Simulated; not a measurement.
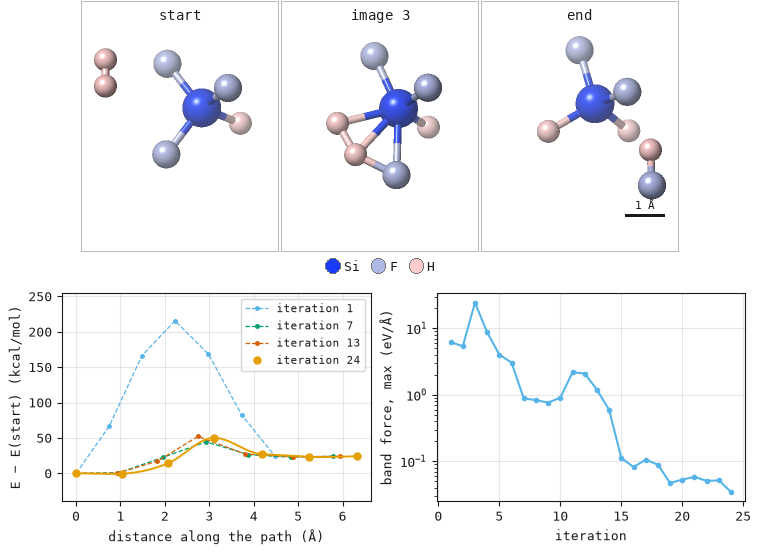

NEB run on SiH$_{3}$F$_{3}$, made up of SiHF3 and H2. Images are numbered from 0 (start) to 6 (end). The plot follows the band through its iterations. Style: ball-and-stick. Shown from a free direction.

All numbers below come from RKS PBE0-D4/def2-SVP.

The input:
```yaml
crystal:
  periodic: [false, false, false]
  atoms:
    - {symbol: Si, position_ang: [0.193034, 0.943587, -0.323431]}
    - {symbol: F, position_ang: [1.514128, 0.138552, -0.038785]}
    - {symbol: F, position_ang: [-0.671529, 0.128898, -1.354583]}
    - {symbol: F, position_ang: [-0.616262, 1.059289, 1.020002]}
    - {symbol: H, position_ang: [0.504590, 2.270409, -0.850702]}
    - {symbol: H, position_ang: [-0.146031, -2.268442, 0.972348]}
    - {symbol: H, position_ang: [-0.777929, -2.272292, 0.575150]}
basis:
  gaussian: {orbitals: def2-SVP}
hamiltonian: {xc: pbe0, dispersion: d4}
neb:
  images: 5
  climbing: true
  max_iterations: 40
  initial_path: idpp
  final_atoms:
    - {symbol: Si, position_ang: [-0.640457, 0.240920, -0.605993]}
    - {symbol: F, position_ang: [2.038722, -0.940729, 1.266342]}
    - {symbol: F, position_ang: [-1.993030, 1.024278, -0.854245]}
    - {symbol: F, position_ang: [-0.282043, 0.423335, 0.946236]}
    - {symbol: H, position_ang: [0.432295, 0.868625, -1.394025]}
    - {symbol: H, position_ang: [1.305569, -0.423434, 1.494777]}
    - {symbol: H, position_ang: [-0.861057, -1.192995, -0.853091]}
```

Run as
```bash
dft run in.yaml --threads 2 --pin off --events-out ev --progress --plain --max-ram 4352MiB
```

Did the band converge, and can the barrier be trusted?

The run is converged, with reservations. The band converged in 24 iterations. The largest component of the band force went from 6.3 to 0.035 eV/Å. The climbing image converged on the top of the path. Its curvatures weren't checked. The largest force component is 0.95 eV/Å at the start and 1.01 eV/Å at the end; unless such forces sit on atoms held in place, that end is no minimum, and the barrier measured from it can be far off. The first iteration put the highest image at 215.7 kcal/mol. The energy climbs by 50.3 kcal/mol to image 3 and then falls by 26.1 kcal/mol, so the end point sits at +24.2 kcal/mol. Image 1 lies below both ends, at −0.4 kcal/mol, so an end isn't at the bottom of its valley.

Limits of the set-up: the start holds two separate molecules, 3.1 Å apart at their closest, whose relative position is a soft coordinate.

The run took roughly 5 core-minutes on a shared host.
